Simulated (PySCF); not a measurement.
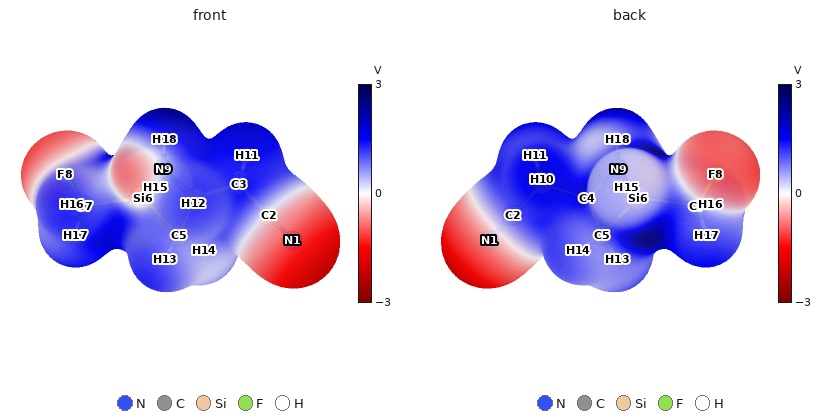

C5H9FN2Si. The electrostatic potential painted on the density surface at 0.004 e/bohr³, seen from the front and from behind; the colour scale runs from red (negative) to blue (positive).

Geometry: GFN2-xTB.

Level of theory: PySCF, PBE0/pcSseg-1, SCF density, gas phase, non-relativistic.

```
atom    x (Å)    y (Å)    z (Å)
   N  -3.7541   1.6128  -0.6139
   C  -3.0423   0.8697  -0.1162
   C  -2.1264  -0.0489   0.5051
   C  -0.7151   0.5517   0.5807
   C  -0.0726   0.7396  -0.8010
  Si   1.0616  -0.7412  -0.3918
   C   2.9584  -0.5167  -0.3376
   F   3.5473  -1.7200   0.0003
   N   0.2624  -0.3952   1.0920
   H  -2.0898  -0.9710  -0.0814
   H  -2.4916  -0.2842   1.5092
   H  -0.7447   1.4638   1.1880
   H   0.4096   1.7059  -0.9044
   H  -0.7714   0.6212  -1.6216
   H   0.7696  -1.9961  -1.0967
   H   3.2911   0.2090   0.4075
   H   3.3750  -0.2407  -1.3082
   H   0.1241  -0.8532   1.9784
```

Describe the electrostatic potential map.

Answer. The most negative region (about −2.1 V) lies over N1, the most positive (about +2.5 V) over Si6. N1 is a likely acceptor of a hydrogen bond.

How polar is the molecule by this calculation?

Answer. Its dipole moment is 2.51 D.

Run time: the PBE0/pcSseg-1 NMR shielding run behind this (18 atoms in its input) took 2 min of wall time on one thread of Intel Xeon at 2.5 GHz, with a peak memory of 0.92 GiB. The host was shared with other jobs.
